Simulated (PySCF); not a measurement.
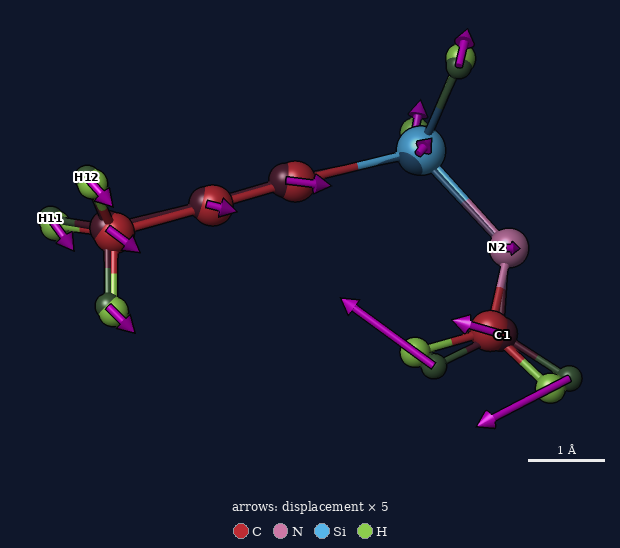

A relaxation of C$_{4}$H$_{7}$NSi. The starting structure is drawn faded, the final one solid; purple arrows show the displacements, 5 times their true length. The two geometries are superimposed by the best rigid fit.

A ball-and-stick model, seen at a tilt.

The start comes from GFN2-xTB. Its atoms were then displaced at random by about 0.01 Å.

All numbers below come from PBE0-D3(BJ)/def2-SVP geometry optimisation, gas phase in PySCF 2.14.0, density-fitted response routines. 

Which element moves most?

Answer. Hydrogen: up to 0.31 Å, against 0.14 Å for carbon.

What happened in the run?

Answer. An H atom moves most after the best rigid fit: 0.31 Å. By element the largest moves are H 0.31 Å, C 0.14 Å, Si 0.07 Å, N 0.04 Å. Some distances before and after: C–Si 1.897 → 1.833 Å, C–C 1.178 → 1.220 Å, N–Si 1.717 → 1.755 Å, C–H 1.077 → 1.112 Å. Bond angles that change, for instance: C–N–Si 132.3° → 125.2°, H–Si–H 114.0° → 109.6°, N–Si–C 116.3° → 112.6°. After 6 geometry steps the energy has fallen by 24.0 kJ/mol.

Run time: the PBE0-D3(BJ)/def2-SVP geometry optimisation behind this (13 atoms in its input) took 64 s of wall time on one thread of Arm Neoverse N1, with a peak memory of 0.51 GiB. The host was shared with other jobs.
